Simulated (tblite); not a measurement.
## Geometry relaxation of Ga4P4 (part 1 of 2)

Ga4P4, computed with GFN2-xTB geometry optimisation, gas phase (tblite 0.8.0).

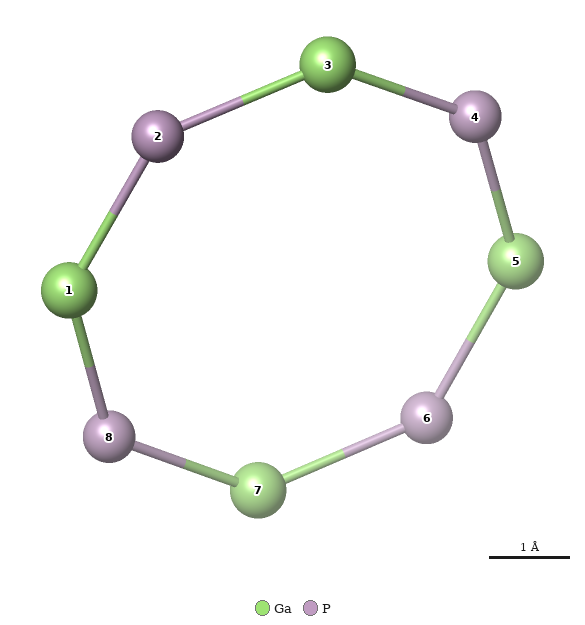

**Figure 1.** The starting structure (ball-and-stick view, seen at an oblique angle; atoms are numbered from 1 in the order of the input). Sticks mark near contacts.

**The input**
```
{"job": {"kind": "relax", "xc": "GFN2-xTB", "basis": "xTB"}, "charge": 0, "multiplicity": 1}
Ga     0.491889     1.948766     0.607753
P      1.818844     0.434885    -0.558610
Ga     1.918109    -1.918608    -0.686321
P      0.742514    -3.683348     0.280012
Ga    -1.043674    -3.854443     1.766891
P     -2.383035    -2.322772     2.960661
Ga    -2.473399     0.017927     3.103956
P     -1.296946     1.792019     2.110841
```

The first line tells a small driver script what to run in tblite; the rest is the geometry in Å.

Hardware: 1 CPU thread, shared host.

Launched with:
```bash
OMP_NUM_THREADS=1 python <driver script> task.json out
```

**Log**
```
step      E/eV     max force
  0    -401.81678    0.458
  1    -401.83230    0.428
  2    -402.03771    0.643
  3    -401.71198    0.544
  4    -402.05965    0.625
  5    -401.69154    0.534
  6    -401.04505    0.644
  7    -401.05243    0.530
  8    -400.99153    0.447
  9    -401.26957    0.690
 10    -400.97717    0.301
 11    -400.98089    0.253
 12    -400.97066    0.373
 13    -400.95795    0.472
 14    -400.84670    0.586
 15    -400.95369    0.466
 16    -401.00470    0.240
 17    -400.92105    0.566
 18    -400.75812    0.592
 19    -400.91639    0.565
 20    -400.95663    0.356
 21    -400.86887    0.599
 22    -400.95674    0.357
 23    -401.09280    0.490
 24    -400.95395    0.352
 25    -400.85135    0.602
 26    -400.95411    0.353
 27    -401.08565    0.473
 28    -400.95168    0.348
 29    -400.83742    0.605
 30    -400.95182    0.349
 31    -401.08082    0.461
 32    -400.94995    0.345
 33    -400.82746    0.606
 34    -400.95004    0.346
 35    -401.07789    0.454
 36    -400.94893    0.344
 37    -400.82213    0.607
 38    -400.94894    0.344
 39    -401.07661    0.450
 40    -400.94886    0.344
 41    -400.82211    0.607
 42    -400.94878    0.344
 43    -401.07653    0.449
 44    -400.94888    0.344
 45    -400.82306    0.607
 46    -400.94880    0.345
 47    -401.07664    0.449
 48    -400.94893    0.345
 49    -400.82420    0.606
 50    -400.94884    0.346
 51    -401.07693    0.448
 52    -400.94898    0.346
 53    -400.82548    0.606
 54    -400.94890    0.347
 55    -401.07741    0.447
 56    -400.94906    0.347
 57    -400.82689    0.606
 58    -400.94898    0.348
 59    -401.07811    0.446
 60    -400.94916    0.348
 61    -400.82847    0.605
 62    -400.94909    0.349
 63    -401.07902    0.445
 64    -400.94930    0.350
 65    -400.83025    0.604
 66    -400.94925    0.350
 67    -401.08015    0.444
 68    -400.94949    0.351
 69    -400.83228    0.603
 70    -400.94945    0.351
 71    -401.08148    0.443
 72    -400.94975    0.352
 73    -400.83474    0.602
 74    -400.94970    0.353
 75    -401.08296    0.442
 76    -400.95018    0.354
 77    -400.83824    0.602
 78    -400.95011    0.355
 79    -401.08459    0.444
 80    -400.95077    0.357
 81    -400.84348    0.601
 82    -400.95064    0.357
 83    -401.08648    0.449
 84    -400.95162    0.359
 85    -400.85104    0.600
 86    -400.95141    0.360
 87    -401.08875    0.459
 88    -400.95280    0.363
 89    -400.86276    0.597
 90    -400.95248    0.364
 91    -401.09212    0.479
 92    -400.95509    0.370
 93    -400.91722    0.584
 94    -400.78256    0.661
 95    -400.92838    0.582
 96    -400.99951    0.526
 97    -401.05967    1.129
 98    -401.18156    0.561
 99    -401.21798    0.632
100    -401.25665    1.046
101    -401.31944    1.226
102    -401.42049    0.993
103    -401.47084    0.621
104    -401.63219    0.680
105    -401.82047    1.770
106    -401.63796    0.694
107    -401.42572    0.854
108    -401.64171    0.704
109    -401.91795    1.699
110    -401.64225    0.697
111    -401.43815    0.988
112    -401.64243    0.693
113    -401.93284    1.689
114    -401.64306    0.687
115    -401.44038    1.172
116    -401.64241    0.677
117    -401.93252    1.681
118    -401.64285    0.672
119    -401.44176    1.286
120    -401.64216    0.662
121    -401.93006    1.675
122    -401.64248    0.658
123    -401.44328    1.358
124    -401.64191    0.649
125    -401.92791    1.670
126    -401.64222    0.646
127    -401.44517    1.405
128    -401.64184    0.637
129    -401.92663    1.665
130    -401.64220    0.634
131    -401.44948    1.423
132    -401.64371    0.633
133    -401.93013    1.669
134    -401.64419    0.631
135    -401.46517    1.362
136    -401.65537    0.668
137    -401.95657    1.729
138    -401.65627    0.668
139    -401.49028    1.233
140    -401.67735    0.748
141    -401.48809    1.251
142    -401.15571    3.139
143    -401.48018    1.387
144    -401.66441    0.728
145    -401.99236    1.759
146    -401.66979    0.680
147    -401.52817    1.065
148    -401.28431    2.291
149    -401.52488    1.125
150    -401.70034    0.800
151    -401.52219    1.169
152    -401.28027    2.357
153    -401.51923    1.212
154    -401.69157    0.774
155    -401.51782    1.239
156    -401.28222    2.373
157    -401.51549    1.272
158    -401.68455    0.814
159    -401.51583    1.282
160    -401.29072    2.346
161    -401.51496    1.298
162    -401.68178    0.830
163    -401.51598    1.301
164    -401.30021    2.310
165    -401.51521    1.316
166    -401.67378    0.868
167    -401.51481    1.338
168    -401.30593    2.328
169    -401.51107    1.387
170    -401.66917    0.884
171    -401.48763    1.565
172    -401.41585    1.146
173    -401.63658    1.387
174    -401.53543    1.199
175    -401.45631    1.772
176    -401.62359    0.917
177    -401.44802    1.850
178    -401.15637    3.478
179    -401.44653    1.889
180    -401.61698    0.970
181    -401.89739    1.328
182    -401.61490    0.981
183    -401.51491    1.519
184    -401.70378    0.806
185    -401.51178    1.555
186    -401.21784    3.168
187    -401.50228    1.648
188    -401.67574    0.860
189    -401.49856    1.682
190    -401.22707    3.178
191    -401.49540    1.716
192    -401.66503    0.902
193    -401.96003    1.485
194    -401.67158    0.880
195    -401.54032    1.479
196    -401.73144    0.851
197    -401.54534    1.455
198    -401.29075    2.852
199    -401.54224    1.489
200    -401.72147    0.870
201    -401.72147    0.870
202    -402.00051    1.242
203    -402.14404    1.352
204    -402.36977    1.545
205    -402.61641    1.980
206    -402.92715    2.426
207    -403.20369    2.575
208    -403.41903    2.321
209    -403.55662    2.446
210    -403.72307    2.351
211    -403.82874    1.731
212    -403.87309    1.308
213    -403.95276    1.240
214    -404.04968    1.207
215    -404.15419    1.443
216    -404.21296    1.359
217    -404.29910    1.406
218    -404.35853    1.388
219    -404.43859    1.299
220    -404.52447    1.264
221    -404.60997    1.256
222    -404.70556    1.327
223    -404.77831    1.345
224    -404.97663    1.360
225    -405.17115    1.382
226    -405.34335    1.319
227    -405.46808    1.322
228    -405.53829    1.174
229    -405.60063    0.931
230    -405.66687    0.680
231    -405.72347    0.647
232    -405.76114    0.771
233    -405.80280    0.737
234    -405.84031    0.711
235    -405.88175    0.595
236    -405.92111    0.534
237    -405.95658    0.437
238    -405.98795    0.380
239    -406.01724    0.326
240    -406.04478    0.288
241    -406.06739    0.260
242    -406.08932    0.256
243    -406.10714    0.253
244    -406.12461    0.236
245    -406.14074    0.273
246    -406.15939    0.253
247    -406.17623    0.320
248    -406.19873    0.336
249    -406.22182    0.392
250    -406.24828    0.448
251    -406.27636    0.512
252    -406.30575    0.579
253    -406.33570    0.644
254    -406.36623    0.698
255    -406.39748    0.743
256    -406.43097    0.810
257    -406.46807    0.916
258    -406.50858    0.953
259    -406.55894    0.919
260    -406.61829    0.662
261    -406.67997    0.521
262    -406.73717    0.445
263    -406.79231    0.319
264    -406.83282    0.261
265    -406.86297    0.165
266    -406.88072    0.245
267    -406.89284    0.327
268    -406.90074    0.226
269    -406.91155    0.206
270    -406.91728    0.134
271    -406.91900    0.133
272    -406.92053    0.108
273    -406.92241    0.089
274    -406.92522    0.082
275    -406.93000    0.122
276    -406.93417    0.135
277    -406.93811    0.149
278    -406.94278    0.164
279    -406.94760    0.158
280    -406.95362    0.142
281    -406.95712    0.082
282    -406.95712    0.082
283    -406.96518    0.040
284    -406.96556    0.008
```

**Trajectory as extended XYZ (Å, eV, eV/Å), 27 frames, from step=0 to step=284**
```
8
Properties=species:S:1:pos:R:3:forces:R:3 step=0 energy=-401.81678
Ga    0.4919    1.9488    0.6078   -0.1320  -0.2570   0.1130
P     1.8188    0.4349   -0.5586    0.3280   0.0630  -0.2800
Ga    1.9181   -1.9186   -0.6863   -0.1820   0.2350   0.1580
P     0.7425   -3.6833    0.2800    0.1510  -0.4110  -0.1330
Ga   -1.0437   -3.8544    1.7669   -0.0440   0.3450   0.0470
P    -2.3830   -2.3228    2.9607   -0.2160  -0.1980   0.1780
Ga   -2.4734    0.0179    3.1040    0.2440  -0.1140  -0.2100
P    -1.2969    1.7920    2.1108   -0.1490   0.3370   0.1270
8
Properties=species:S:1:pos:R:3:forces:R:3 step=11 energy=-400.98089
Ga    0.5407    2.1430    0.5682   -0.0550  -0.1540   0.0740
P     1.6372    0.3204   -0.4055   -0.1080  -0.1390   0.0770
Ga    2.0710   -1.9810   -0.8174   -0.0940   0.1030   0.0670
P     0.6569   -3.4587    0.3569   -0.0770   0.1490   0.0980
Ga   -1.0952   -4.0466    1.8048   -0.0160   0.2530   0.0000
P    -2.2095   -2.2187    2.8158    0.1740   0.0710  -0.1380
Ga   -2.6234    0.0876    3.2331    0.1530  -0.0830  -0.1230
P    -1.2034    1.5684    2.0292    0.0220  -0.2000  -0.0550
8
Properties=species:S:1:pos:R:3:forces:R:3 step=22 energy=-400.95674
Ga    0.5451    2.1734    0.5643   -0.0260  -0.1820   0.0450
P     1.6386    0.3155   -0.4065   -0.2270  -0.1240   0.1810
Ga    2.0945   -1.9844   -0.8369   -0.0990   0.0520   0.0710
P     0.6600   -3.4609    0.3536   -0.1530   0.2580   0.1610
Ga   -1.1085   -4.0766    1.8156    0.0390   0.2540  -0.0430
P    -2.2079   -2.2194    2.8142    0.2570   0.1350  -0.2080
Ga   -2.6459    0.0983    3.2524    0.1410  -0.0810  -0.1150
P    -1.2017    1.5686    2.0286    0.0680  -0.3120  -0.0920
8
Properties=species:S:1:pos:R:3:forces:R:3 step=33 energy=-400.82746
Ga    0.5703    2.2981    0.5296   -0.0600  -0.2940   0.0410
P     1.6327    0.3172   -0.3950   -0.4010  -0.2090   0.3420
Ga    2.1854   -2.0212   -0.9079   -0.1590   0.0930   0.1320
P     0.6605   -3.4598    0.3378   -0.2970   0.4440   0.2570
Ga   -1.1359   -4.2210    1.8458    0.0900   0.4140  -0.0570
P    -2.2105   -2.2223    2.8119    0.4350   0.2060  -0.3680
Ga   -2.7480    0.1495    3.3349    0.2210  -0.1280  -0.2000
P    -1.1802    1.5740    2.0281    0.1690  -0.5260  -0.1470
8
Properties=species:S:1:pos:R:3:forces:R:3 step=44 energy=-400.94888
Ga    0.5453    2.1730    0.5656   -0.0290  -0.2110   0.0510
P     1.6429    0.3190   -0.4108   -0.2250  -0.1110   0.1770
Ga    2.0956   -1.9849   -0.8386   -0.1130   0.0550   0.0810
P     0.6620   -3.4668    0.3532   -0.1510   0.2470   0.1640
Ga   -1.1097   -4.0764    1.8156    0.0490   0.2770  -0.0540
P    -2.2102   -2.2221    2.8165    0.2500   0.1250  -0.2010
Ga   -2.6471    0.0988    3.2541    0.1500  -0.0850  -0.1200
P    -1.2044    1.5738    2.0294    0.0680  -0.2970  -0.0970
8
Properties=species:S:1:pos:R:3:forces:R:3 step=55 energy=-401.07741
Ga    0.5235    2.0472    0.6063    0.0000  -0.1870   0.0900
P     1.6516    0.3205   -0.4288    0.2590   0.1060  -0.2670
Ga    2.0072   -1.9502   -0.7731   -0.2080   0.0690   0.1520
P     0.6664   -3.4721    0.3733    0.2900  -0.2840  -0.1610
Ga   -1.0865   -3.9319    1.7824    0.0060   0.1110  -0.0790
P    -2.2071   -2.2196    2.8209   -0.3200  -0.0710   0.3040
Ga   -2.5476    0.0490    3.1778    0.1840  -0.0740  -0.1170
P    -1.2332    1.5716    2.0264   -0.2110   0.3300   0.0780
8
Properties=species:S:1:pos:R:3:forces:R:3 step=66 energy=-400.94925
Ga    0.5462    2.1733    0.5669   -0.0260  -0.2120   0.0550
P     1.6423    0.3197   -0.4110   -0.2330  -0.1130   0.1810
Ga    2.0973   -1.9863   -0.8412   -0.1090   0.0550   0.0770
P     0.6620   -3.4665    0.3554   -0.1520   0.2520   0.1700
Ga   -1.1108   -4.0763    1.8150    0.0470   0.2750  -0.0580
P    -2.2087   -2.2216    2.8156    0.2560   0.1220  -0.2050
Ga   -2.6486    0.0992    3.2564    0.1440  -0.0800  -0.1120
P    -1.2055    1.5729    2.0280    0.0730  -0.2990  -0.1070
8
Properties=species:S:1:pos:R:3:forces:R:3 step=77 energy=-400.83824
Ga    0.5630    2.3018    0.5196   -0.0740  -0.3070   0.0320
P     1.6326    0.3174   -0.3845   -0.3950  -0.2030   0.3510
Ga    2.1885   -2.0231   -0.9089   -0.1590   0.0960   0.1330
P     0.6506   -3.4578    0.3334   -0.3050   0.4390   0.2530
Ga   -1.1306   -4.2200    1.8532    0.1000   0.4200  -0.0550
P    -2.2098   -2.2223    2.8056    0.4330   0.1930  -0.3700
Ga   -2.7512    0.1483    3.3312    0.2130  -0.1200  -0.2010
P    -1.1687    1.5702    2.0356    0.1870  -0.5170  -0.1430
8
Properties=species:S:1:pos:R:3:forces:R:3 step=88 energy=-400.95280
Ga    0.5467    2.1737    0.5674   -0.0240  -0.1990   0.0530
P     1.6406    0.3180   -0.4086   -0.2390  -0.1260   0.1880
Ga    2.0980   -1.9882   -0.8443   -0.1030   0.0600   0.0660
P     0.6629   -3.4629    0.3571   -0.1550   0.2620   0.1780
Ga   -1.1113   -4.0764    1.8145    0.0420   0.2630  -0.0560
P    -2.2071   -2.2185    2.8142    0.2670   0.1220  -0.2130
Ga   -2.6499    0.0992    3.2584    0.1370  -0.0710  -0.1040
P    -1.2057    1.5696    2.0266    0.0750  -0.3110  -0.1120
```

Time and hardware: the GFN2-xTB geometry optimisation behind this (8 atoms in its input) took 10 s on one thread of Arm Neoverse V2. The machine was shared, so the time is rough.
